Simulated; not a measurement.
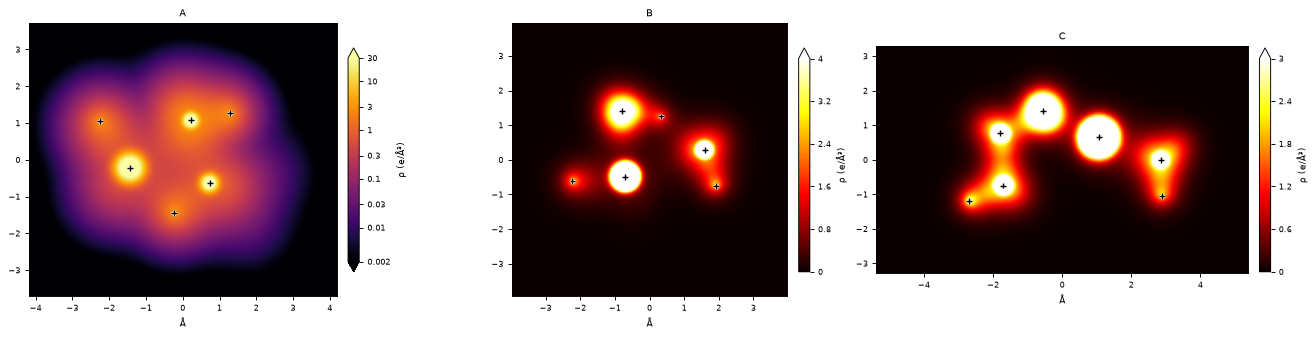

The total electron density of 3 systems, each on a plane through atoms (crosses mark nuclei in the plane).

The calculation used RKS PBE0-D4/def2-TZVPP.

System 1: C3H13BSi, the plane of atoms B1, C2 and H11. A transition-state structure; geometry: PBE0-D4/def2-TZVP.

```xyz
18

B    -0.4329   -0.2035    0.0563
C     0.9366    0.4912   -0.8681
C    -1.6808    0.7626   -0.1954
C    -0.5268   -1.7415   -0.3677
Si    1.3175    0.5246    1.2065
H    -0.2455   -0.2024    1.2944
H     0.6923    1.5643    2.0657
H     2.6196    1.1529    0.8097
H     1.7437   -0.7146    1.9086
H     1.8691   -0.0540   -1.0352
H     0.3063    0.2593   -1.7287
H     1.1214    1.5671   -0.9243
H    -1.9552    0.7869   -1.2563
H    -2.5584    0.4048    0.3511
H    -1.5093    1.7976    0.1173
H     0.3853   -2.3126   -0.1663
H    -0.7431   -1.8449   -1.4373
H    -1.3399   -2.2380    0.1699
```

System 2: C3H8OZn, the plane of atoms C5, C2 and H8. The product side of a reaction path; geometry: PBE0-D4/def2-TZVP.

```csv
atom,x (Å),y (Å),z (Å)
Zn,-1.0460,0.1797,-0.6497
C,1.5794,-0.1020,0.9799
C,-2.3596,-1.0847,-1.2528
O,0.0827,1.4615,-0.1507
C,1.2797,1.3204,0.5493
H,0.7880,-0.4821,1.6351
H,1.6565,-0.7615,0.1079
H,2.5242,-0.1661,1.5275
H,-3.3680,-0.6939,-1.1027
H,-2.2694,-2.0208,-0.6977
H,-2.2292,-1.3018,-2.3148
H,2.1101,1.6873,-0.0726
H,1.2517,1.9638,1.4413
```

System 3: C2H10NSi···CH3, the plane of atoms Si1, N7 and H6. A transition-state structure; geometry: PBE0-D4/def2-TZVP.

```yaml
atoms:
  - { symbol: Si, position_ang: [-0.0982, 0.7007, -0.0304] }
  - { symbol: C, position_ang: [0.2972, -1.6926, 0.0705] }
  - { symbol: C, position_ang: [-0.5184, 0.4531, -1.8374] }
  - { symbol: C, position_ang: [-1.3180, 0.4582, 1.3688] }
  - { symbol: H, position_ang: [0.0060, 2.2232, -0.0200] }
  - { symbol: H, position_ang: [1.3951, -0.5911, 0.4047] }
  - { symbol: N, position_ang: [1.7178, 0.5048, 0.4557] }
  - { symbol: H, position_ang: [0.8562, -2.1892, -0.7347] }
  - { symbol: H, position_ang: [-0.7603, -1.8591, -0.1505] }
  - { symbol: H, position_ang: [0.4970, -2.2534, 0.9953] }
  - { symbol: H, position_ang: [-1.2236, 1.2279, -2.1515] }
  - { symbol: H, position_ang: [0.3872, 0.5872, -2.4387] }
  - { symbol: H, position_ang: [-0.9264, -0.5314, -2.0623] }
  - { symbol: H, position_ang: [-0.7770, 0.4035, 2.3193] }
  - { symbol: H, position_ang: [-1.9941, 1.3146, 1.4282] }
  - { symbol: H, position_ang: [-1.8952, -0.4610, 1.2718] }
  - { symbol: H, position_ang: [1.9708, 0.8955, 1.3571] }
  - { symbol: H, position_ang: [2.3838, 0.8091, -0.2458] }
```

**Which map belongs to which system?**

Panel A is system 1, C3H13BSi: the plane holds B, C, Si and H. C–Si (2.11 Å): ρ at the midpoint is about 0.53 e/Å³, with its minimum of 0.46 e/Å³ about 1.3 Å from C. Panel B is system 3, C2H10NSi···CH3: the plane holds Si, C, H and N. C2···H6 (1.59 Å): the density falls to about 0.57 e/Å³ on the way. Panel C is system 2, C3H8OZn: the plane holds Zn, C, O and H. C–O (1.39 Å): ρ is about 2.1 e/Å³ halfway, with its minimum of 1.8 e/Å³ about 0.5 Å from C.

Cost: 3 timed runs behind this (PBE0-D4/def2-TZVPP; inputs of 13 to 18 atoms) took 3 to 7 s of wall time each, on 4 threads of AMD EPYC 7R13, plus one NVIDIA H100 GPU for 2 of the runs. Launch command of the longest: `dft run in.yaml --threads 4 --pin off --events-out ev --progress --plain --max-ram 66560MiB --backend cuda --devices 0, --max-vram 37GiB`. The hosts and some GPUs were shared with other jobs. The program was a development build.
